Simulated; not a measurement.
## Ba on Ir(111): change of the work function

How does Ba on the fcc site change the work function of Ir(111) as the layer fills?

Program: an electronic-structure code. Level of theory: plane-wave DFT, PBE, built-in PAW. Results are calculated unless marked as measured.

### 1. The structure

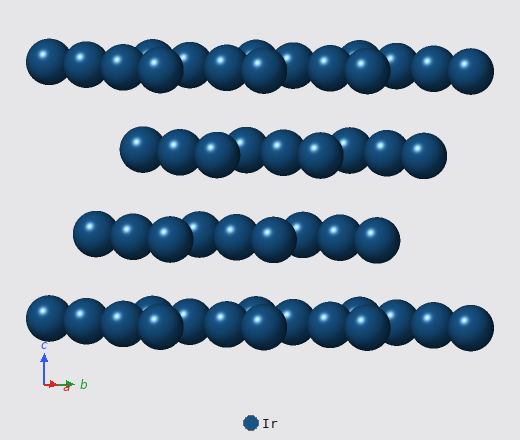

The cell as given, from the side, with the c axis up (iridium blue). 3×3×1 cells are drawn. Some periodic images of atoms are drawn too.

The cell holds 4 atoms: 4 Ir. Cell: a = 2.715 Å, b = 2.715 Å, c = 24.651 Å, α = 90.0°, β = 90.0°, γ = 60.0°. Vacuum lies along c.

Structure file:

```cif
data_structure
_symmetry_space_group_name_H-M 'P 1'
_symmetry_Int_Tables_number 1
_cell_length_a 2.7153
_cell_length_b 2.7153
_cell_length_c 24.6511
_cell_angle_alpha 90.000
_cell_angle_beta 90.000
_cell_angle_gamma 60.000
_cell_volume 157.40
loop_
_atom_site_label
_atom_site_type_symbol
_atom_site_fract_x
_atom_site_fract_y
_atom_site_fract_z
_atom_site_occupancy
Ir1 Ir 0.00000 0.00000 0.36510 1
Ir2 Ir 0.33333 0.33333 0.45503 1
Ir3 Ir 0.66667 0.66667 0.54497 1
Ir4 Ir 0.00000 0.00000 0.63490 1
```

### 2. The clean slab

The bare slab comes first, as the zero from which every change is counted. The two lowest layers are held at bulk places and the upper ones relax. The dipole correction removes the false field that a one-sided slab makes across the periodic vacuum, so each face gets a flat vacuum level of its own.

input.yaml reads:

```yaml
crystal:
  lattice:
    - [2.7152900398, 0.0, 0.0]
    - [1.3576450199, 2.3515101531, 0.0]
    - [0.0, 0.0, 24.6510751011]
  atoms:
    - { symbol: Ir, position: [0.0, 0.0, 0.3650956383] }
    - { symbol: Ir, position: [0.3333333333, 0.3333333333, 0.4550318794] }
    - { symbol: Ir, position: [0.6666666667, 0.6666666667, 0.5449681206] }
    - { symbol: Ir, position: [0.0, 0.0, 0.6349043617] }
kpoints:
  mp_grid: { grid: [12, 12, 1] }
hamiltonian:
  xc: pbe
scf:
  occupations: { method: fermi_dirac, width: 0.1 }
  convergence: { dr2_threshold: 1.0e-08 }
efield:
  axis: 3
  dipole_correction: true
  ramp_position: 0.97
  ramp_width: 0.06
relax:
  f_tol: 0.02
  max_steps: 60
  constraints: [{ sites: [0, 1] }]
output:
  write_potential: true
  write_density: true
  volumetric_format: npy
```

Launch:

```console
> dft run input.yaml --threads 4 --pin off --max-ram 16384MiB --backend cpu --events-out ev --progress --plain --runs-dir out
```

Numbers of over 12 decimals in the logs are rounded to 6 here.

What it wrote:

```text
Engine: dft, aarch64-unknown-linux-gnu
Pseudopotentials: kind: paw
Pseudopotential: Ir, paw, valence charge 17, recommended cutoff 420 eV (normal), Ir.paw
Functional definition: PBE
  parameter kappa = 0.804
  parameter beta = 0.066725
  exchange = pbe_x(kappa = kappa, mu = beta*pi^2/3)
  correlation = pbe_c(beta = beta)
Crystal: 4 atoms, lattice volume = 157.398 Å³
Basis set: ecut = 420 eV, 3101 PW (Γ), exchange–correlation on 40×40×360 points (8 copies of the dense FFT grid, shifted against one another)
Bands: 41, of which v1, the nominal top of the filled ones, is band 34 counted from 1 (33 counted from 0)
Symmetry: 6 space group operations
k-points: 19 of 144 (time reversal used)
Non-local potential: Ir, projectors of the file, l = 0: 3, l = 1: 2, l = 2: 2, l = 3: 1
PAW form: soft (Blöchl's): semilocal exchange-correlation on the pseudo side does not see the compensation charge
PAW one-centre angular grid: Ir, 590 points (default); XC on 64 Gauss nodes
Initial density: superposition of atomic densities (neutral atoms: chi_scale 0, normalization atom), corrected by the library's trained network
Initial wavefunctions: pseudopotential atomic-orbital guess
Functional: x = pbe(κ = 0.804, μ = 0.219515), c = pbe(β = 0.066725)
SCF iter   1: F=—  HF=-47739.534662 eV  |F-HF|=—  |Δ(HF+E_count)|=         —  Δρ=6.19e-3  dr2=3.30e-1  ethr=1.77e-3  p=0.000 e·Å  D=9.34e-15 V/Å  ΔV_dip=-0.00 eV  dr2_dipole=3.62e-7  V_vac-E_F(+/−)=5.19/5.19 eV  ⟨swp⟩=7.8  Hψ=3557  notcnv=0  defer=2
efield: sawtooth ramp at fractional position 0.9700 (set: `efield.ramp_position`, or a place that a band, a saddle search or an elastic batch's reference lends), width 0.0600; the density the first Hamiltonian is built on has a dipole p = 0.000 e·Å; the dipole correction subtracts the counter field D = 9.34e-15 V/Å, which shifts the + side's vacuum level by -0.00 eV against the − side's; the planar-averaged density in the ramp window peaks in size at 1.1e-5 e/Å³
preconditioner: auto → LDOS  [metal: Δε(μ)=0.097 eV  Ē_g=6.266 eV  σ=0.100 eV  W_gap=0.23  n_scr=18 (ndim 8)  ℏωp=17.8 eV  f_vac=0.579  D(μ)=3.93/eV (n_scr^D=16)  β→1.0]
SCF iter   2: F=—  HF=-47739.532903 eV  |F-HF|=—  |Δ(HF+E_count)|=   1.76e-3  Δρ=2.42e-3  dr2=2.91e-2  ethr=4.85e-4  p=-0.000 e·Å  D=-4.09e-5 V/Å  ΔV_dip=0.00 eV  dr2_dipole=6.08e-7  V_vac-E_F(+/−)=5.47/5.47 eV  ⟨swp⟩=1.8  Hψ=981  notcnv=0  defer=3
SCF iter   3: F=—  HF=-47739.530415 eV  |F-HF|=—  |Δ(HF+E_count)|=   2.49e-3  Δρ=5.42e-4  dr2=4.60e-4  ethr=4.28e-5  p=-0.000 e·Å  D=-3.23e-6 V/Å  ΔV_dip=0.00 eV  dr2_dipole=1.63e-8  V_vac-E_F(+/−)=5.48/5.48 eV  ⟨swp⟩=1.8  Hψ=1050  notcnv=0  defer=3
SCF iter   4: F=—  HF=-47739.530408 eV  |F-HF|=—  |Δ(HF+E_count)|=   6.62e-6  Δρ=1.07e-4  dr2=1.71e-5  ethr=6.77e-7  p=-0.000 e·Å  D=-2.54e-6 V/Å  ΔV_dip=0.00 eV  dr2_dipole=5.97e-10  V_vac-E_F(+/−)=5.49/5.48 eV  ⟨swp⟩=2.5  Hψ=1492  notcnv=0  defer=3
SCF iter   5: F=—  HF=-47739.530409 eV  |F-HF|=—  |Δ(HF+E_count)|=   4.11e-8  Δρ=3.97e-5  dr2=2.38e-6  ethr=2.51e-8  p=-0.000 e·Å  D=-6.64e-7 V/Å  ΔV_dip=0.00 eV  dr2_dipole=1.81e-10  V_vac-E_F(+/−)=5.49/5.49 eV  ⟨swp⟩=3.4  Hψ=1824  notcnv=0  defer=3
SCF iter   6: F=—  HF=-47739.530404 eV  |F-HF|=—  |Δ(HF+E_count)|=   4.32e-6  Δρ=1.67e-5  dr2=6.18e-7  ethr=3.51e-9  p=-0.000 e·Å  D=-9.94e-7 V/Å  ΔV_dip=0.00 eV  dr2_dipole=8.41e-11  V_vac-E_F(+/−)=5.49/5.49 eV  ⟨swp⟩=2.4  Hψ=1311  notcnv=0  defer=3
SCF iter   7: F=—  HF=-47739.530405 eV  |F-HF|=—  |Δ(HF+E_count)|=   3.13e-7  Δρ=3.98e-6  dr2=5.26e-8  ethr=9.08e-10  p=-0.000 e·Å  D=-2.22e-7 V/Å  ΔV_dip=0.00 eV  dr2_dipole=2.79e-12  V_vac-E_F(+/−)=5.49/5.49 eV  ⟨swp⟩=2.8  Hψ=1526  notcnv=0  defer=3
SCF iter   8: F=-47739.530405 eV  HF=-47739.530405 eV  |F-HF|=7.63e-9  |Δ(HF+E_count)|=   1.76e-8  Δρ=1.09e-6  dr2=3.19e-9  ethr=1.47e-11  p=-0.000 e·Å  D=-3.88e-8 V/Å  ΔV_dip=0.00 eV  dr2_dipole=1.15e-14  V_vac-E_F(+/−)=5.49/5.49 eV  ⟨swp⟩=11.1  Hψ=6015  notcnv=0
SCF 1 converged in 8 iterations: F = -47739.530405 eV  dr2 = 3.19e-9
  greatest PAW one-centre occupation: 1.000 electrons in one spin orbital (limit 2), on the Ir atom at site 1 (counted from 0), in its partial waves of l = 0
relax step   1: F+E_penalty+E_count = -47739.53040454 eV  Δ(F+E_penalty+E_count) = +0.000e0 eV  max|allowed force component| = 1.352e-1 eV/Å  Δτ_max = 0.0000 Å  (8 SCF iters, accepted)
Initial density: handed on by an earlier stage of this run
Initial wavefunctions: those handed on with the density
iter 1 solved again at ethr=1.27e-4 eV; its pass at ethr=3.10e-3 eV (dr2=8.61e-2 eV) is discarded
SCF iter   1: F=—  HF=-47739.531032 eV  |F-HF|=—  |Δ(HF+E_count)|=         —  Δρ=2.46e-3  dr2=7.87e-2  ethr=1.27e-4  p=-0.000 e·Å  D=-3.38e-7 V/Å  ΔV_dip=0.00 eV  dr2_dipole=3.17e-2  V_vac-E_F(+/−)=5.48/5.48 eV  ⟨swp⟩=1.9  Hψ=2300  notcnv=0  defer=5
efield: sawtooth ramp at fractional position 0.9700 (set: `efield.ramp_position`, or a place that a band, a saddle search or an elastic batch's reference lends), width 0.0600; the density the first Hamiltonian is built on has a dipole p = -0.000 e·Å; the dipole correction subtracts the counter field D = -3.38e-7 V/Å, which shifts the + side's vacuum level by +0.00 eV against the − side's; the planar-averaged density in the ramp window peaks in size at 2.8e-6 e/Å³
preconditioner: auto → LDOS  [metal: Δε(μ)=0.080 eV  Ē_g=6.312 eV  σ=0.100 eV  W_gap=0.19  n_scr=18 (ndim 8)  ℏωp=17.8 eV  f_vac=0.582  D(μ)=3.84/eV (n_scr^D=16)  β→1.0]
SCF iter   2: F=—  HF=-47739.530295 eV  |F-HF|=—  |Δ(HF+E_count)|=   7.36e-4  Δρ=1.06e-3  dr2=4.86e-3  ethr=1.16e-4  p=0.002 e·Å  D=2.34e-3 V/Å  ΔV_dip=-0.06 eV  dr2_dipole=1.15e-3  V_vac-E_F(+/−)=5.44/5.50 eV  ⟨swp⟩=2.0  Hψ=965  notcnv=0  defer=5
SCF iter   3: F=—  HF=-47739.529492 eV  |F-HF|=—  |Δ(HF+E_count)|=   8.04e-4  Δρ=4.91e-4  dr2=1.58e-3  ethr=7.15e-6  p=0.000 e·Å  D=5.10e-4 V/Å  ΔV_dip=-0.01 eV  dr2_dipole=1.15e-5  V_vac-E_F(+/−)=5.48/5.49 eV  ⟨swp⟩=3.0  Hψ=1497  notcnv=0  defer=5
SCF iter   4: F=—  HF=-47739.529184 eV  |F-HF|=—  |Δ(HF+E_count)|=   3.08e-4  Δρ=7.79e-5  dr2=1.08e-5  ethr=2.32e-6  p=0.001 e·Å  D=9.35e-4 V/Å  ΔV_dip=-0.02 eV  dr2_dipole=1.05e-6  V_vac-E_F(+/−)=5.47/5.49 eV  ⟨swp⟩=2.2  Hψ=1153  notcnv=0  defer=5
SCF iter   5: F=—  HF=-47739.529177 eV  |F-HF|=—  |Δ(HF+E_count)|=   7.14e-6  Δρ=3.71e-5  dr2=3.99e-6  ethr=1.59e-8  p=0.001 e·Å  D=8.37e-4 V/Å  ΔV_dip=-0.02 eV  dr2_dipole=1.40e-8  V_vac-E_F(+/−)=5.47/5.50 eV  ⟨swp⟩=2.9  Hψ=1583  notcnv=0  defer=5
SCF iter   6: F=—  HF=-47739.529168 eV  |F-HF|=—  |Δ(HF+E_count)|=   8.34e-6  Δρ=9.86e-6  dr2=2.12e-7  ethr=5.87e-9  p=0.001 e·Å  D=7.52e-4 V/Å  ΔV_dip=-0.02 eV  dr2_dipole=6.16e-9  V_vac-E_F(+/−)=5.48/5.49 eV  ⟨swp⟩=2.2  Hψ=1200  notcnv=0  defer=5
SCF iter   7: F=—  HF=-47739.529168 eV  |F-HF|=—  |Δ(HF+E_count)|=   2.30e-7  Δρ=4.00e-6  dr2=3.19e-8  ethr=3.11e-10  p=0.001 e·Å  D=7.21e-4 V/Å  ΔV_dip=-0.02 eV  dr2_dipole=6.66e-9  V_vac-E_F(+/−)=5.48/5.49 eV  ⟨swp⟩=3.1  Hψ=1431  notcnv=0  defer=5
SCF iter   8: F=-47739.529169 eV  HF=-47739.529169 eV  |F-HF|=8.45e-9  |Δ(HF+E_count)|=   8.39e-8  Δρ=1.08e-6  dr2=2.71e-9  ethr=1.47e-11  p=0.001 e·Å  D=7.05e-4 V/Å  ΔV_dip=-0.02 eV  dr2_dipole=3.01e-10  V_vac-E_F(+/−)=5.48/5.49 eV  ⟨swp⟩=11.2  Hψ=5954  notcnv=0
SCF 2 converged in 8 iterations: F = -47739.529169 eV  dr2 = 2.71e-9
  greatest PAW one-centre occupation: 1.000 electrons in one spin orbital (limit 2), on the Ir atom at site 2 (counted from 0), in its partial waves of l = 0
relax step   2: F+E_penalty+E_count = -47739.52916854 eV  Δ(F+E_penalty+E_count) = +1.236e-3 eV  max|allowed force component| = 2.063e-1 eV/Å  Δτ_max = 0.0402 Å  (8 SCF iters, rejected (line search))
SCF iter   1: F=—  HF=-47739.532187 eV  |F-HF|=—  |Δ(HF+E_count)|=         —  Δρ=1.53e-3  dr2=2.86e-2  ethr=4.36e-4  p=0.001 e·Å  D=7.05e-4 V/Å  ΔV_dip=-0.02 eV  dr2_dipole=1.13e-2  V_vac-E_F(+/−)=5.48/5.50 eV  ⟨swp⟩=2.7  Hψ=1390  notcnv=0  defer=5
efield: sawtooth ramp at fractional position 0.9700 (set: `efield.ramp_position`, or a place that a band, a saddle search or an elastic batch's reference lends), width 0.0600; the density the first Hamiltonian is built on has a dipole p = 0.001 e·Å; the dipole correction subtracts the counter field D = 7.05e-4 V/Å, which shifts the + side's vacuum level by -0.02 eV against the − side's; the planar-averaged density in the ramp window peaks in size at 2.3e-6 e/Å³
preconditioner: auto → LDOS  [metal: Δε(μ)=0.082 eV  Ē_g=6.284 eV  σ=0.100 eV  W_gap=0.20  n_scr=18 (ndim 8)  ℏωp=17.8 eV  f_vac=0.581  D(μ)=3.88/eV (n_scr^D=16)  β→1.0]
SCF iter   2: F=—  HF=-47739.531721 eV  |F-HF|=—  |Δ(HF+E_count)|=   4.67e-4  Δρ=6.52e-4  dr2=1.43e-3  ethr=4.20e-5  p=-0.000 e·Å  D=-4.32e-4 V/Å  ΔV_dip=0.01 eV  dr2_dipole=2.25e-4  V_vac-E_F(+/−)=5.50/5.49 eV  ⟨swp⟩=2.1  Hψ=1154  notcnv=0  defer=5
SCF iter   3: F=—  HF=-47739.531476 eV  |F-HF|=—  |Δ(HF+E_count)|=   2.44e-4  Δρ=3.15e-4  dr2=6.21e-4  ethr=2.10e-6  p=0.000 e·Å  D=4.60e-4 V/Å  ΔV_dip=-0.01 eV  dr2_dipole=3.40e-6  V_vac-E_F(+/−)=5.48/5.49 eV  ⟨swp⟩=2.9  Hψ=1511  notcnv=0  defer=5
SCF iter   4: F=—  HF=-47739.531352 eV  |F-HF|=—  |Δ(HF+E_count)|=   1.24e-4  Δρ=4.39e-5  dr2=3.31e-6  ethr=9.13e-7  p=0.000 e·Å  D=1.92e-4 V/Å  ΔV_dip=-0.00 eV  dr2_dipole=7.79e-8  V_vac-E_F(+/−)=5.49/5.49 eV  ⟨swp⟩=2.1  Hψ=1153  notcnv=0  defer=5
SCF iter   5: F=—  HF=-47739.531341 eV  |F-HF|=—  |Δ(HF+E_count)|=   1.07e-5  Δρ=2.02e-5  dr2=1.03e-6  ethr=4.87e-9  p=0.000 e·Å  D=2.40e-4 V/Å  ΔV_dip=-0.01 eV  dr2_dipole=6.27e-9  V_vac-E_F(+/−)=5.49/5.49 eV  ⟨swp⟩=3.1  Hψ=1636  notcnv=0  defer=5
SCF iter   6: F=—  HF=-47739.531341 eV  |F-HF|=—  |Δ(HF+E_count)|=   3.79e-7  Δρ=8.03e-6  dr2=1.31e-7  ethr=1.52e-9  p=0.000 e·Å  D=2.78e-4 V/Å  ΔV_dip=-0.01 eV  dr2_dipole=2.79e-9  V_vac-E_F(+/−)=5.49/5.49 eV  ⟨swp⟩=2.2  Hψ=1171  notcnv=0  defer=5
SCF iter   7: F=—  HF=-47739.531342 eV  |F-HF|=—  |Δ(HF+E_count)|=   1.54e-7  Δρ=2.33e-6  dr2=1.11e-8  ethr=1.93e-10  p=0.000 e·Å  D=2.91e-4 V/Å  ΔV_dip=-0.01 eV  dr2_dipole=3.45e-9  V_vac-E_F(+/−)=5.49/5.49 eV  ⟨swp⟩=2.3  Hψ=1199  notcnv=0  defer=5
SCF iter   8: F=-47739.531342 eV  HF=-47739.531342 eV  |F-HF|=4.76e-9  |Δ(HF+E_count)|=   3.00e-8  Δρ=5.88e-7  dr2=7.07e-10  ethr=1.47e-11  p=0.000 e·Å  D=2.99e-4 V/Å  ΔV_dip=-0.01 eV  dr2_dipole=3.66e-11  V_vac-E_F(+/−)=5.49/5.49 eV  ⟨swp⟩=10.5  Hψ=5643  notcnv=0
SCF 3 converged in 8 iterations: F = -47739.531342 eV  dr2 = 7.07e-10
relax step   3: F+E_penalty+E_count = -47739.53134163 eV  Δ(F+E_penalty+E_count) = -9.371e-4 eV  max|allowed force component| = 2.789e-3 eV/Å  Δτ_max = 0.0158 Å  (8 SCF iters, accepted)
NSCF: frozen V_eff on 19 k-points
the band table was solved once a step of the walk had ended and its energy, with any forces and stress, was formed, with the checks that follow a solve (3881 applications of the Hamiltonian). They found nothing against the state; the energy, forces and stress were not computed again (output.eigenvalues in the input reference)
WARN: The output density's exchange-correlation potential varies sharply where the density is thin. Do not read a vacuum level from v_tot or v_xc, or from such a field of the output density. On a cell that repeats whose density bears no net charge and no dipole along the vacuum's axis use v_es (v_loc + v_h of the components); under efield.dipole_correction with no amplitude use v_es + v_field, which holds any externa [...]
SCF converged after 8 iterations
Free energy (F): -47739.531342 eV
Harris-Foulkes:  -47739.531342 eV  (|F-HF|=4.76e-9)
Internal energy: -47739.398849 eV  (E = F + TS)
E sigma→0 (E₀):  -47739.465095 eV
Entropy (-TS):   -0.132493 eV (-33.123 meV/atom)
Fermi energy:    5.735751 eV
Dipole field:    D = 0.000308 V/Å  (p = 0.000268 e·Å, saw-weighted, corrected)
Work function:   Φ+ = 5.4864 eV   Φ− = 5.4940 eV
Levels:          The Fermi level and band energies are counted from a zero that moves with the ramp; work functions are not
--- Per-component energies (eV) ---
  E_band       = -1671.576538
  E_kinetic    = 2486.113090
  E_local      = -117421.112916  (includes V_loc(G=0)·N_el)
  E_nonlocal   = 291.629511
  E_hartree    = 57547.560114
  E_xc         = -1068.589999
  E_vxc        = -1195.849487  (∫ρ·V_xc dr)
  E_paw        = -36893.549534  (= ΣΔE_a)
  E_vpaw       = -927.471881  (= ΣTr[D̂ρ^β])
  E_aug_tail   = 0.000219  (compensation charges beyond the density's cutoff)
  E_efield     = 0.000000  (sawtooth field / dipole correction)
  E_vefield    = 0.000096  (∫n·V_field dr)
  E_ewald      = 47318.550667
  E_smearing   = -0.132493  (= −TS)
  E_closure    = -0.000000  (closes the sum)
  Σ components = -47739.531342   (vs F -47739.531342, Δ=0.00e0)
--- Forces (eV/Å), atoms counted from 1 ---
  atom   1  Ir     0.00000000    -0.00000000     0.12831674
  atom   2  Ir    -0.00000000    -0.00000000    -0.13090793
  atom   3  Ir     0.00000000     0.00000000    -0.00020093
  atom   4  Ir    -0.00000000     0.00000000     0.00278891
  max |Σ_I F_I| component: 3.21e-6 eV/Å
--- Band table (eV; the first three rows and the last of 19) ---
  k-point 0: bands = [... 30 lower, 2.8245, 4.5654, 4.5654, 4.9154, 4.9154, 5.0203, 5.8533, 5.8533, ... 3 higher]
  k-point 1: bands = [... 30 lower, 3.0292, 4.3234, 4.3914, 4.3950, 4.8764, 4.9658, 5.3069, 5.8533, ... 3 higher]
  k-point 2: bands = [... 30 lower, 3.6025, 3.6292, 3.8672, 4.2957, 4.5009, 4.9807, 5.8191, 5.8473, ... 3 higher]
  k-point 18: bands = [... 30 lower, 4.4076, 4.4245, 5.5716, 6.0441, 6.1830, 6.1849, 11.3203, 11.4245, ... 3 higher]
--- Relaxed structure (3 steps of the walk, 2 accepted, 0 SCFs on fresh bases) ---
  F+E_penalty+E_count = -47739.53134163 eV   max|allowed force component| = 2.789e-3 eV/Å
  atoms:
    - { symbol: Ir, position: [0.0, 0.0, 0.365096] }
    - { symbol: Ir, position: [0.333333, 0.333333, 0.4550318794] }
    - { symbol: Ir, position: [0.666667, 0.666667, 0.544863] }
    - { symbol: Ir, position: [-7.456012734791833e-19, 0, 0.634264] }
```

It took 9.4 s on 4 threads of Arm Neoverse V1, shared host; peak memory 0.46 GiB; 36 s of CPU time.

The steps of the relaxation:

```
step  energy less that of the first step (eV)  largest force component (eV/Å)
   1                                   0.0000                          0.1352
   2                                   0.0012                          0.2063
   3                                  -0.0009                          0.0028
```

Relaxation step 2 was tried and not accepted.

Forces are held to the 6 operations that the run works with; a distortion that breaks them can't arise in this run.

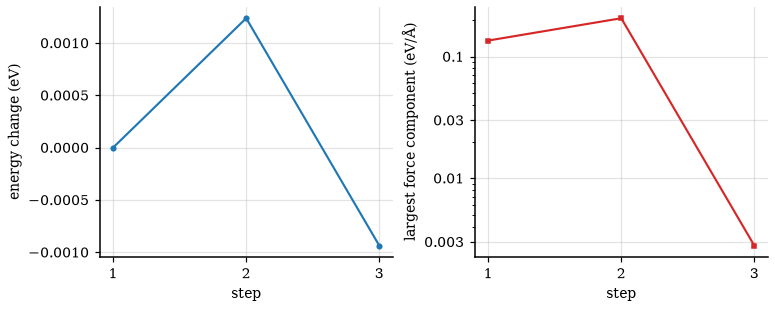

Energy and largest force along the relaxation.

The atoms that moved most (Å):

```
atom     dx     dy      dz  length
 Ir4  0.000  0.000  -0.016   0.016
```

The relaxed structure:

```xyz
4
Lattice="2.7153 0.0000 0.0000 1.3576 2.3515 0.0000 0.0000 0.0000 24.6511" Properties=species:S:1:pos:R:3
Ir    0.0000    0.0000    9.0000
Ir    1.3576    0.7838   11.2170
Ir    2.7153    1.5677   13.4315
Ir    0.0000    0.0000   15.6353
```

Numbers from this step:

- energy at zero smearing: -47739.4651 eV
- work function, upper face: 5.486 eV
- dipole along the normal: 2.68e-4 e·Å

Running mean over 2.217 Å of the planar mean; the ramp of the sawtooth is left out. Electron's electrostatic potential energy less the Fermi level against z:

```
z (Å)  electron's electrostatic potential energy less the Fermi level (eV)
    4                                                                 5.49
    6                                                                 5.42
    8                                                                -5.49
   10                                                                -13.3
   12                                                                -13.6
   14                                                                -13.6
   16                                                                -11.7
   18                                                                 5.04
   20                                                                 5.48
```

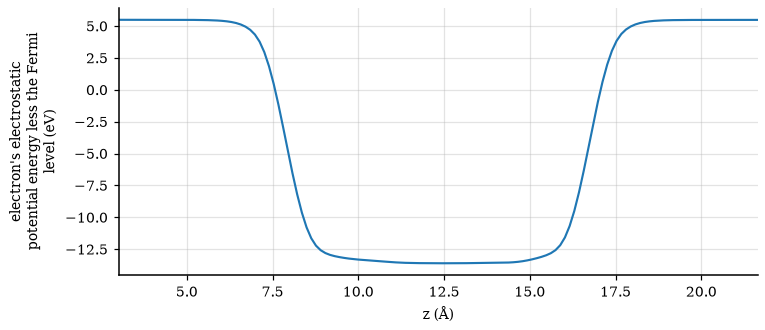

Electron's electrostatic potential energy less the Fermi level, plotted against z.

The relaxation took 3 steps and lowered the energy by 9.4e-4 eV; the largest force on the free atoms ends at 0.0028 eV/Å.

The work function of the upper face is 5.49 eV.

(Part 1 of 3 ends here.)

[Logs are printed without paths, hosts, clocks, repeated set-up lines and the standing remarks that a program may print on its own settings, such as how far it seeks lower states.]

[Hosts, paths, dates, database ids (printed as entryN), source tags and the programs' standing remarks are cut or masked in the printed files.]

[Maps of the electrostatic potential energy from the program leave out the sawtooth potential of an applied field or a dipole correction, so their vacuum need not be flat; planar profiles and work functions include it.]
